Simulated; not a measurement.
**Single-point calculation of ZrS$_{2}$**

The run: single-point calculation of ZrS$_{2}$ (slab, 6 atoms in the cell). Method and program: DFT, PBE, dispersion d3bj, plane waves, PAW, PAW set soft_1.

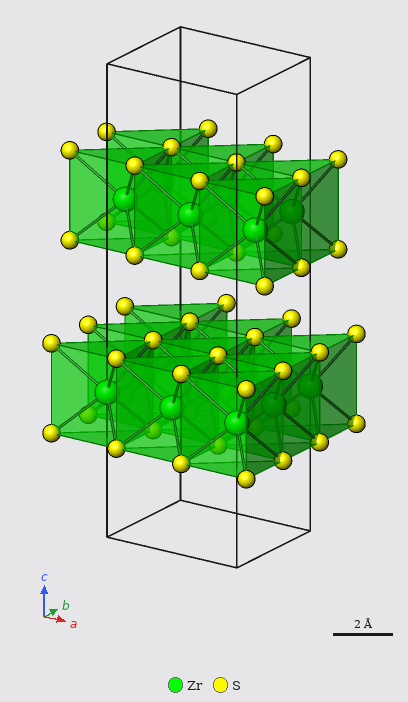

**Figure 1.** The structure as given in the input (polyhedral view of the 2 × 2 repeat of the cell, with the vacuum cut short, seen slightly off an axis; polyhedra are completed across the faces of the cell). An atom can appear more than once, as a periodic image.

Input file
```yaml
crystal:
  lattice:
    - [3.5417235633, 0.0, 0.0]
    - [-1.7708617817, 3.067222579, 0.0]
    - [0.0, 0.0, 23.8028227272]
  atoms:
    - { symbol: Zr, position: [0.0, 0.0, 0.255251478] }
    - { symbol: S, position: [0.3333333333, 0.6666666667, 0.3214497478] }
    - { symbol: S, position: [0.3333333333, 0.6666666667, 0.1890532082] }
    - { symbol: Zr, position: [0.0, 0.5, 0.5258669188] }
    - { symbol: S, position: [0.3333333333, 1.1666666667, 0.5920651886] }
    - { symbol: S, position: [0.3333333333, 1.1666666667, 0.4596686489] }
basis:
  ecutwfc: "30 meV"
kpoints:
  mp_grid: { grid: [9, 9, 1] }
hamiltonian:
  xc: pbe
  pseudopotentials: { kind: paw, paw: { folder: soft_1 } }
  dispersion: d3bj
scf:
  occupations: { method: gaussian, width: 0.05 }
  max_iter: 50
output:
  forces: true
  eigenvalues: true
efield:
  axis: 3
  dipole_correction: true
  ramp_width: 0.04
```

Hardware: 1 thread of Intel Xeon (Sapphire Rapids), 32 GiB of memory available, shared host.

Launch command:
```bash
dft run input.yaml --threads 1 --pin off --max-ram 3072MiB --backend cpu --events-out ev --progress --plain --runs-dir out
```

The program's output
```
Error: inconsistent input (basis.ecutwfc, kpoints): the smallest per-k basis holds n_pw = 0 plane waves (k-point 1, counted from 0 among those solved) but the deck needs at least 25 band(s) per channel, and no run solves more bands than the smallest per-k basis has plane waves; raise basis.ecutwfc until the smallest per-k basis, which caps the automatic band count, holds at least 25 plane waves
```

Outcome

```tsv
quantity	value
outcome	refused by the program
```

Diagnosis

The input was spoiled on purpose: a cutoff in the wrong unit (`basis.ecutwfc`). The program refused the input: “inconsistent input (basis.ecutwfc, kpoints): the smallest per-k basis holds n_pw = 0 plane waves (k-point 1, counted from 0 among those solved) but the deck needs at least 25 band(s) per channel, and no run solves more bands than the smallest per-k basis has plane waves …”

The run behind this (6 atoms in its input) lasted 0.07 s of wall time on one thread of Intel Xeon Platinum 8488C (Sapphire Rapids). The machine was shared, so the time is rough. The program was a development build.
